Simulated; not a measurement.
# Pt(111) + 3 layers Os(0001) / 5.0 Å vacuum / Pt(111) under bias

Aim: the current through Pt(111) + 3 layers Os(0001) / 5.0 Å vacuum / Pt(111) against voltage, with the density solved under bias.

Program: an electronic-structure code. Level of theory: plane-wave DFT, PBE, PAW files; density and current solved under bias between two reservoirs (Landauer), atoms on ideal sites; PAW set soft_1. Results are calculated unless marked as measured.

### 1. Starting point

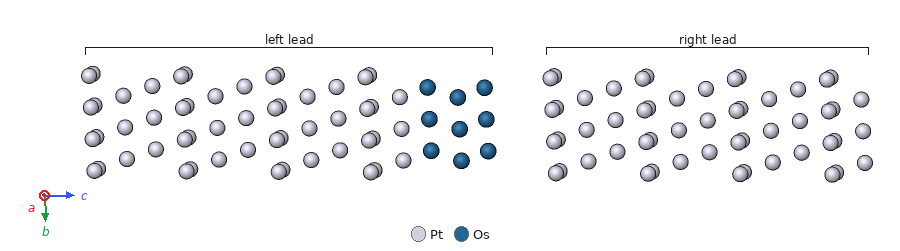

The cell as given, from the side, with the c axis across the page (platinum light grey, osmium blue). 1×3×1 cells are drawn. Some periodic images of atoms are drawn too.

The cell holds 25 atoms: 22 Pt and 3 Os. Cell: a = 2.773 Å, b = 2.773 Å, c = 70.666 Å, α = 90.0°, β = 90.0°, γ = 120.0°. It derives from Pt and Os. Regions: left lead, 14 atoms (11 Pt and 3 Os); right lead, 11 atoms (11 Pt). Vacuum lies along c.

### 2. Under bias

The density is solved on a 8×8 mesh with one point along the slab's normal, since vacuum closes the cell; the transmission takes a finer 18×18 mesh, because tunnelling weighs small parts of the zone. The current is taken at 300 K, and the energy step of 0.036 eV resolves that Fermi function; the density is filled with the wider smearing of 0.1 eV, which the coarser mesh needs. The outer part of each lead acts as a reservoir. Both signs of the bias are run because the two electrodes differ.

input.yaml

```yaml
crystal:
  lattice:
    - [2.7731313745, 0.0, 0.0]
    - [-1.3865656872, 2.4016022183, 0.0]
    - [0.0, 0.0, 70.6658688357]
  atoms:
    - { symbol: Pt, position: [0.0, 0.0, 0.0990577221] }
    - { symbol: Pt, position: [0.3333333333, 0.6666666667, 0.1310993898] }
    - { symbol: Pt, position: [0.6666666667, 0.3333333333, 0.1631410575] }
    - { symbol: Pt, position: [0.0, 0.0, 0.1951827252] }
    - { symbol: Pt, position: [0.3333333333, 0.6666666667, 0.2272243929] }
    - { symbol: Pt, position: [0.6666666667, 0.3333333333, 0.2592660606] }
    - { symbol: Pt, position: [0.0, 0.0, 0.2913077282] }
    - { symbol: Pt, position: [0.3333333333, 0.6666666667, 0.3233493959] }
    - { symbol: Pt, position: [0.6666666667, 0.3333333333, 0.3553910636] }
    - { symbol: Pt, position: [0.0, 0.0, 0.3874327313] }
    - { symbol: Pt, position: [0.3333333333, 0.6666666667, 0.419474399] }
    - { symbol: Os, position: [0.6666666667, 0.3333333333, 0.4503502033] }
    - { symbol: Os, position: [0.3333333333, 0.6666666667, 0.4800601443] }
    - { symbol: Os, position: [0.6666666667, 0.3333333333, 0.5097700852] }
    - { symbol: Pt, position: [0.0, 0.0, 0.580525601] }
    - { symbol: Pt, position: [0.3333333333, 0.6666666667, 0.6125672687] }
    - { symbol: Pt, position: [0.6666666667, 0.3333333333, 0.6446089364] }
    - { symbol: Pt, position: [0.0, 0.0, 0.6766506041] }
    - { symbol: Pt, position: [0.3333333333, 0.6666666667, 0.7086922718] }
    - { symbol: Pt, position: [0.6666666667, 0.3333333333, 0.7407339394] }
    - { symbol: Pt, position: [0.0, 0.0, 0.7727756071] }
    - { symbol: Pt, position: [0.3333333333, 0.6666666667, 0.8048172748] }
    - { symbol: Pt, position: [0.6666666667, 0.3333333333, 0.8368589425] }
    - { symbol: Pt, position: [0.0, 0.0, 0.8689006102] }
    - { symbol: Pt, position: [0.3333333333, 0.6666666667, 0.9009422779] }
kpoints:
  mp_grid: { grid: [8, 8, 1] }
hamiltonian:
  xc: pbe
  pseudopotentials: { kind: paw, paw: { folder: soft_1 } }
scf:
  occupations: { method: fermi_dirac, width: 0.1 }
  max_iter: 80
output:
  current_voltage:
    leads: [[4, 5], [18, 19]]
    bias: [0.5, -0.5, 1.0, -1.0]
    kmesh: [18, 18]
    de: 0.036
    electrode_ends: [13, 14]
  write_potential: true
  write_density: true
  volumetric_format: npy
  elf: true
```

Command:

```sh
dft run input.yaml --threads 4 --pin off --max-ram 15360MiB --backend cpu --events-out ev --progress --plain --runs-dir out
```

Numbers of over 12 decimals in the logs are rounded to 6 here.

Log:

```text
Engine: dft, aarch64-unknown-linux-gnu
Pseudopotentials: kind: paw
Pseudopotential: Pt, paw, valence charge 18, recommended cutoff 420 eV (normal), soft_1/Pt.paw
Pseudopotential: Os, paw, valence charge 16, recommended cutoff 420 eV (normal), soft_1/Os.paw
Functional definition: PBE
  parameter kappa = 0.804
  parameter beta = 0.066725
  exchange = pbe_x(kappa = kappa, mu = beta*pi^2/3)
  correlation = pbe_c(beta = beta)
Crystal: 25 atoms, lattice volume = 470.632 Å³
Basis set: ecut = 420 eV, 9249 PW (Γ)
Bands: 267, of which v1, the nominal top of the filled ones, is band 222 counted from 1 (221 counted from 0)
Symmetry: 6 space group operations
Space group: P3m1 (ITA 156), of the structure as read, at distance tolerance 7.8e-5 Å
k-points: 10 of 64 (time reversal used)
Non-local potential: Pt, projectors of the file, l = 0: 3, l = 1: 2, l = 2: 2, l = 3: 1
Non-local potential: Os, projectors of the file, l = 0: 3, l = 1: 2, l = 2: 2, l = 3: 1
PAW form: soft (Blöchl's): semilocal exchange-correlation on the pseudo side does not see the compensation charge
PAW one-centre angular grid: Pt, 590 points (default); XC on 64 Gauss nodes
PAW one-centre angular grid: Os, 590 points (default); XC on 64 Gauss nodes
Initial wavefunctions: pseudopotential atomic-orbital guess
Functional: x = pbe(κ = 0.804, μ = 0.219515), c = pbe(β = 0.066725)
SCF iter   1: F=—  HF=-309712.147149 eV  |F-HF|=—  |Δ(HF+E_count)|=         —  Δρ=1.10e-1  dr2=2.80e3  ethr=3.10e-3  ⟨swp⟩=6.1  Hψ=9757  notcnv=0  defer=91
preconditioner: auto → LDOS  [metal: Δε(μ)=0.004 eV  Ē_g=7.800 eV  σ=0.100 eV  W_gap=0.01  n_scr=150 (ndim 8)  ℏωp=26.7 eV  f_vac=0.183  D(μ)=39.85/eV (n_scr^D=478)  β→1.0]
SCF iter   2: F=—  HF=-309705.560169 eV  |F-HF|=—  |Δ(HF+E_count)|=    6.59e0  Δρ=6.94e-2  dr2=3.27e1  ethr=3.10e-3  ⟨swp⟩=3.0  Hψ=6016  notcnv=0  defer=171
SCF iter   3: F=—  HF=-309699.383606 eV  |F-HF|=—  |Δ(HF+E_count)|=    6.18e0  Δρ=2.31e-2  dr2=3.71e0  ethr=3.10e-3  ⟨swp⟩=2.6  Hψ=5501  notcnv=0  defer=190
SCF iter   4: F=—  HF=-309698.466890 eV  |F-HF|=—  |Δ(HF+E_count)|=   9.17e-1  Δρ=4.20e-3  dr2=4.38e-1  ethr=8.35e-4  ⟨swp⟩=3.1  Hψ=4936  notcnv=0  defer=183
SCF iter   5: F=—  HF=-309698.463077 eV  |F-HF|=—  |Δ(HF+E_count)|=   3.81e-3  Δρ=2.06e-3  dr2=7.40e-2  ethr=9.85e-5  ⟨swp⟩=2.4  Hψ=4330  notcnv=0  defer=183
SCF iter   6: F=—  HF=-309698.456005 eV  |F-HF|=—  |Δ(HF+E_count)|=   7.07e-3  Δρ=6.44e-4  dr2=1.43e-2  ethr=1.67e-5  ⟨swp⟩=2.6  Hψ=4070  notcnv=0  defer=183
SCF iter   7: F=—  HF=-309698.455864 eV  |F-HF|=—  |Δ(HF+E_count)|=   1.41e-4  Δρ=3.36e-4  dr2=2.66e-3  ethr=3.23e-6  ⟨swp⟩=1.6  Hψ=2923  notcnv=0  defer=183
SCF iter   8: F=—  HF=-309698.455806 eV  |F-HF|=—  |Δ(HF+E_count)|=   5.78e-5  Δρ=1.18e-4  dr2=4.31e-4  ethr=6.00e-7  ⟨swp⟩=2.0  Hψ=3203  notcnv=0  defer=183
[...]
bias -1 V, iteration 11: dr2 1.12e-6 eV, mean Fermi level 17.6858 eV
bias -1 V, iteration 12: dr2 7.22e-7 eV, mean Fermi level 17.6858 eV
bias -1 V, iteration 13: dr2 5.04e-8 eV, mean Fermi level 17.6858 eV
transmission: 194 of 1924 steps passed
transmission: 387 of 1924 steps passed
[...]
transmission: 1924 of 1924 steps passed
WARN: The output density's exchange-correlation potential varies sharply where the density is thin. Do not read a vacuum level from v_tot or v_xc, or from such a field of the output density. On a cell that repeats whose density bears no net charge and no dipole along the vacuum's axis use v_es (v_loc + v_h of the components); under efield.dipole_correction with no amplitude use v_es + v_field, which holds any externa [...]
SCF converged after 13 iterations
Free energy (F): -309698.456381 eV
Harris-Foulkes:  -309698.456381 eV  (|F-HF|=7.53e-8)
Internal energy: -309697.107001 eV  (E = F + TS)
E sigma→0 (E₀):  -309697.781691 eV
Entropy (-TS):   -1.349380 eV (-53.975 meV/atom)
Fermi energy:    17.636530 eV
--- Per-component energies (eV) ---
  E_band       = -5661.945806
  E_kinetic    = 14606.230368
  E_local      = -746039.870773  (includes V_loc(G=0)·N_el)
  E_nonlocal   = 5073.553757
  E_hartree    = 367570.528377
  E_xc         = -5811.984113
  E_vxc        = -6708.032595  (∫ρ·V_xc dr)
  E_paw        = -235786.422661  (= ΣΔE_a)
  E_vpaw       = -7734.852614  (= ΣTr[D̂ρ^β])
  E_aug_tail   = 0.026211  (compensation charges beyond the density's cutoff)
  E_ewald      = 290690.831832
  E_smearing   = -1.349380  (= −TS)
  E_closure    = 0.000000  (closes the sum)
  Σ components = -309698.456381   (vs F -309698.456381, Δ=0.00e0)
--- Band table (eV; the first three rows and the last of 10) ---
  k-point 0: bands = [... 218 lower, 16.4157, 16.4157, 16.5150, 16.5150, 16.5351, 16.7258, 16.7258, 16.8039, ... 41 higher]
  k-point 1: bands = [... 218 lower, 16.2930, 16.3406, 16.3590, 16.4791, 16.5418, 16.5765, 16.6477, 16.7615, ... 41 higher]
  k-point 2: bands = [... 218 lower, 16.6711, 16.6854, 16.7050, 16.7459, 16.8480, 16.9733, 17.1239, 17.1313, ... 41 higher]
  k-point 9: bands = [... 218 lower, 17.6727, 17.6902, 17.6912, 18.5815, 18.7430, 18.9904, 19.5048, 21.5417, ... 41 higher]
--- Current–voltage curve ---
  leads      : [4, 5] from 7.00 to 29.64 and [18, 19] from 41.02 to 63.67 Å, reservoirs outside 21.41 and 49.26
  electrodes : end at 36.02 and 41.02 Å
  density    : 284 bands, filled at a thermal energy of 1.000e-1 eV; current at 300 K
  bias (V)   current (A)   every other point   every other energy   edges, levels   drop (V)   electrons moved   misfit (meV)   iterations
        +0      0.0000e0            0.0000e0             0.0000e0        0.0000e0     +0.000            0.00e0           34.9   10
      +0.5     3.3566e-6           3.3043e-6            3.3789e-6       6.8818e-9     +0.491           6.91e-3           35.4   12
      -0.5    -3.2145e-6          -2.6279e-6           -3.2082e-6       1.8978e-8     -0.490          -6.84e-3           35.0   10
        +1     6.4773e-6           6.0562e-6            6.4931e-6      8.1666e-10     +0.980           1.31e-2           35.9   12
        -1    -4.9955e-6          -4.8686e-6           -4.9926e-6       3.3357e-9     -0.983          -1.44e-2           34.9   13
  At 0 V the conductance is 7.4991e-6 S, 1.1260e14 S/m².
```

The job ended after 15 min (4 threads of Arm Neoverse V2, shared host; peak memory 3.6 GiB; 54 min of CPU time).

This step gave:

```yaml
free_energy: -309698.4564 eV
energy_at_zero_smearing: -309697.7817 eV
fermi_energy: 17.64 eV
conductance_at_0_v: 1.13e14 S/m²
conductance_at_0_v_per_cell: 0.09679 G₀
current_at_0p5_v: 3.36e-6 A
voltage_drop_at_0p5_v: 0.4910 V
current_at_minus_0p5_v: -3.21e-6 A
voltage_drop_at_minus_0p5_v: -0.4897 V
current_at_1_v: 6.48e-6 A
voltage_drop_at_1_v: 0.9803 V
current_at_minus_1_v: -5.00e-6 A
voltage_drop_at_minus_1_v: -0.9826 V
cell_area: 6.660 Å²
i_v_at_the_lowest_positive_bias_per_cell: 0.08664 G₀
```

Cell area 6.660 Å². Current through one cell, I against bias:

| bias (V) | current through one cell, I (μA) |
| --- | --- |
| -1.000 | -5.00 |
| -0.500 | -3.21 |
| 0.000 | 0 |
| 0.500 | 3.36 |
| 1.000 | 6.48 |

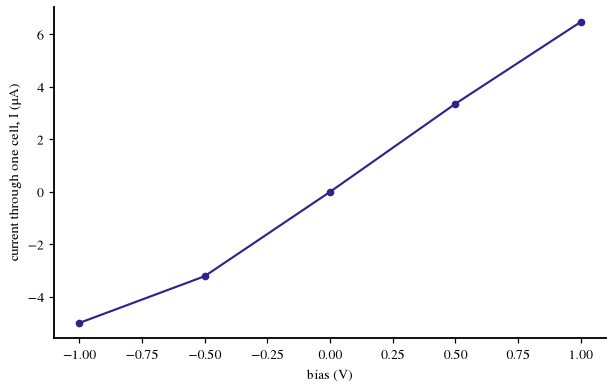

Current through one cell, I against bias.

Curves for up to five of the biases; the window between the two Fermi levels is ±V/2. The transmission per spin, zone mean by energy, zero at the mean Fermi level; read off at these points:

| energy (eV) | 0 V | 0.5 V | -0.5 V | 1 V | -1 V |
| --- | --- | --- | --- | --- | --- |
| -0.60 | - | - | - | 0.0685 | 0.115 |
| -0.43 | - | 0.100 | 0.0809 | 0.0723 | 0.103 |
| -0.40 | - | 0.100 | 0.0854 | 0.0728 | 0.112 |
| -0.25 | 0.102 | 0.0761 | 0.119 | 0.0835 | 0.0821 |
| -0.20 | 0.0987 | 0.0835 | 0.107 | 0.0843 | 0.0683 |
| -0.14 | 0.105 | 0.0857 | 0.116 | 0.0764 | 0.0588 |
| -0.04 | 0.107 | 0.0952 | 0.0998 | 0.0709 | 0.0626 |
| 0.00 | 0.0928 | 0.0893 | 0.109 | 0.0896 | 0.0735 |
| 0.11 | 0.102 | 0.0900 | 0.0486 | 0.0936 | 0.0497 |
| 0.20 | 0.0707 | 0.0863 | 0.0583 | 0.0973 | 0.0501 |
| 0.29 | - | 0.0879 | 0.0507 | 0.103 | 0.0300 |
| 0.40 | - | 0.0733 | 0.0355 | 0.0747 | 0.0196 |
| 0.60 | - | - | - | 0.0734 | 0.0270 |

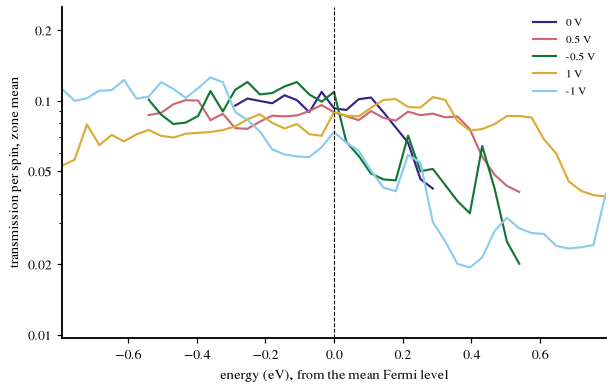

Transmission per spin, zone mean, plotted against energy.

The open channels of the leads at 0 V, zone mean by energy, zero at the Fermi level:

| energy (eV) | channels left | channels right |
| --- | --- | --- |
| -0.288 | 1.84 | 1.84 |
| -0.252 | 1.97 | 1.97 |
| -0.216 | 2.06 | 2.06 |
| -0.180 | 2.08 | 2.08 |
| -0.144 | 2.15 | 2.04 |
| -0.108 | 1.91 | 1.93 |
| -0.072 | 1.93 | 1.90 |
| -0.036 | 1.99 | 1.91 |
| 0.000 | 1.88 | 1.84 |
| 0.036 | 1.79 | 1.79 |
| 0.072 | 1.76 | 1.72 |
| 0.108 | 1.64 | 1.60 |
| 0.144 | 1.47 | 1.44 |
| 0.180 | 1.29 | 1.23 |
| 0.216 | 1.19 | 1.16 |
| 0.252 | 1.18 | 1.21 |
| 0.288 | 1.05 | 1.05 |

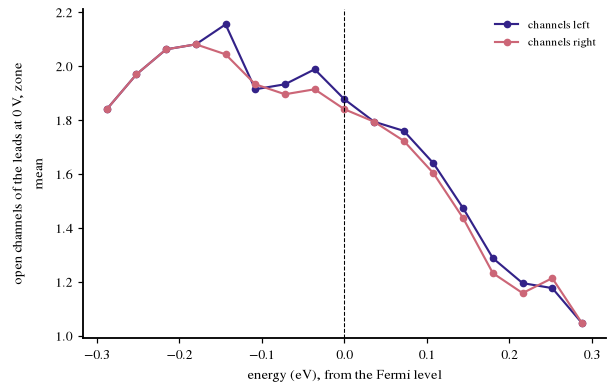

Open channels of the leads at 0 V, zone mean, plotted against energy.

Table of Hartree potential energy less that at 0 V, planar mean by z:

| z (Å) | 0.5 V (eV) | -0.5 V (eV) | 1 V (eV) | -1 V (eV) |
| --- | --- | --- | --- | --- |
| 0 | -0.0205 | 0.0181 | -0.0436 | 0.0402 |
| 10 | 0.230 | -0.227 | 0.460 | -0.455 |
| 20 | 0.225 | -0.223 | 0.449 | -0.448 |
| 30 | 0.223 | -0.221 | 0.445 | -0.444 |
| 40 | -0.246 | 0.236 | -0.474 | 0.480 |
| 50 | -0.269 | 0.269 | -0.538 | 0.539 |
| 60 | -0.268 | 0.271 | -0.537 | 0.543 |
| 70 | -0.0513 | 0.0491 | -0.105 | 0.102 |

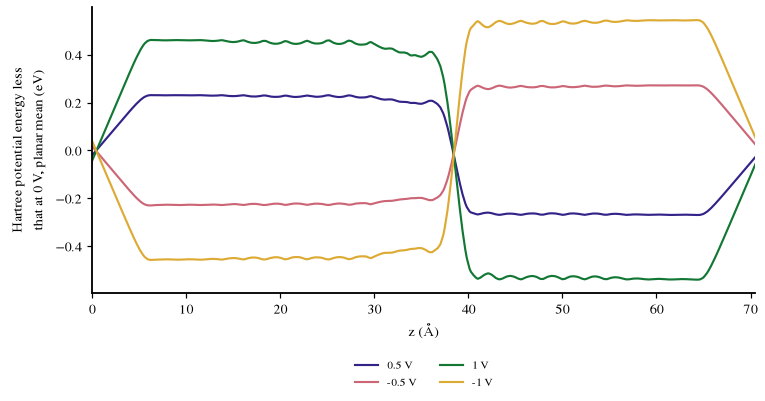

Hartree potential energy less that at 0 V, planar mean, plotted against z.

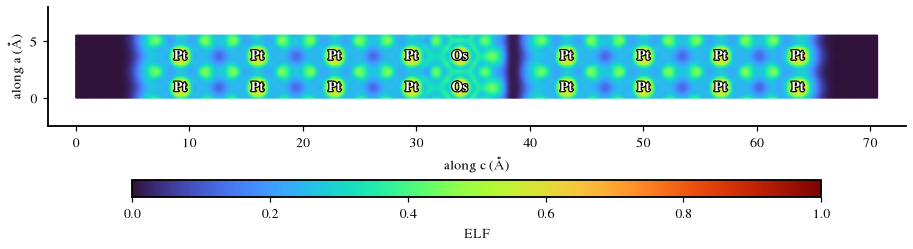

ELF in the ca plane at fractional y = 0.667, with atoms of Pt and Os within 0.2 Å of it. It is the smooth field of the valence electrons, not physical close to the nuclei.

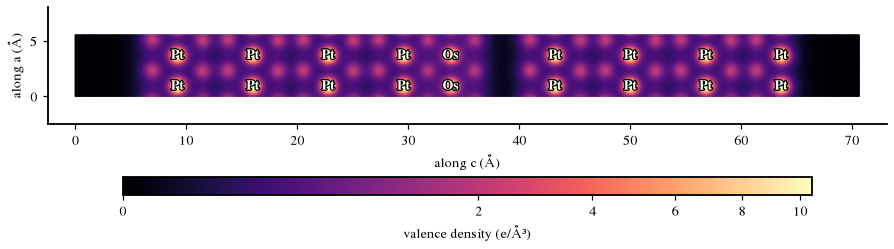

Valence density in the ca plane at fractional y = 0.667, with atoms of Pt and Os within 0.2 Å of it. It is the smooth field of the valence electrons, not physical close to the nuclei. The colour scale is stretched toward low values.

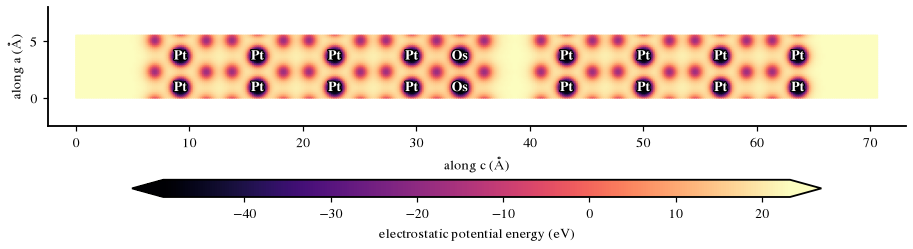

Electrostatic potential energy in the ca plane at fractional y = 0.667, with atoms of Pt and Os within 0.2 Å of it. With pseudopotentials it is smooth inside the atoms' cores, unlike the true potential.

The biased cycles converged, and the potential of a lead differs from one period to the next by at most 36 meV, within some hundredths of an eV as wanted.

By hand: at 1 V the transmission averages 0.0834 per spin between −V/2 and V/2, so I ≈ G0 T V = 7.748×10⁻⁵ S × 0.0834 × 1 V = 6.5e-6 A, against 6.5e-6 A from the program's sum.

### 3. Differences of the sweep

This step: plane-wave DFT, PBE, PAW files; density and current solved under bias between two reservoirs (Landauer), differences of the sweep; PAW set soft_1.

dI/dV by differences against bias:

| bias (V) | dI/dV by differences (G0 a cell) |
| --- | --- |
| -0.750 | 0.0460 |
| -0.250 | 0.0830 |
| 0.250 | 0.0866 |
| 0.750 | 0.0806 |

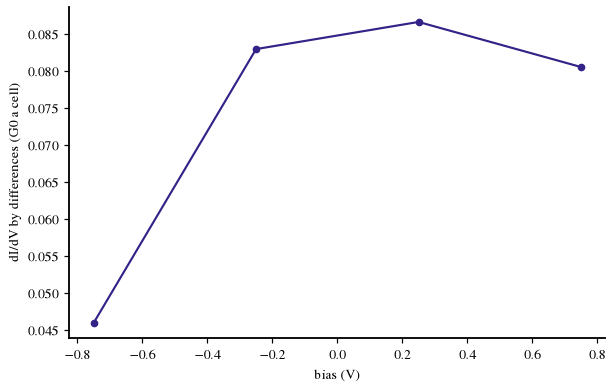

dI/dV by differences, plotted against bias.

Rectification, by row:

| \|V\| (V) | I(+V) / \|I(-V)\| |
| --- | --- |
| 0.5 | 1.044 |
| 1 | 1.297 |

### 4. Summary of results

- conductance at 0 V: 1.1e14 S/m²
- current density at -1 V: -7.50e13 A/m²
- current density at -0.5 V: -4.83e13 A/m²
- current density at 0.5 V: 5.04e13 A/m²
- current density at 1 V: 9.73e13 A/m²
- voltage drop at 1 V: 0.980 V

What this shows: The junction passes 9.7e13 A/m² at 1 V and has a conductance of 1.1e14 S/m² at 0 V. With 0.097 G0 per surface cell the junction lies between tunnelling and contact. 98.0 % of the bias falls between the cuts in the two leads at 1 V, the rest at the reservoirs. From 0.5 to 1 V in size, I/V changes by a factor of 0.96 on the positive branch (near linear) and 0.78 on the negative one (sublinear). At ±1 V the current is 1.3 times larger when the lower lead has the higher Fermi level, and the half mesh gives the same sense (1.2). On every other k-point the current differs by up to 18 % (at -0.5 V), so the mesh isn't converged. Spin-orbit coupling is left out, which matters for Os and Pt. Os(0001) is stretched by 1.4 % in plane to fit Pt(111), at its own atomic volume.

[Logs are printed without paths, hosts, clocks, repeated set-up lines and the standing remarks that a program may print on its own settings, such as how far it seeks lower states.]

[Hosts, paths, dates, database ids (printed as entryN), source tags and the programs' standing remarks are cut or masked in the printed files.]
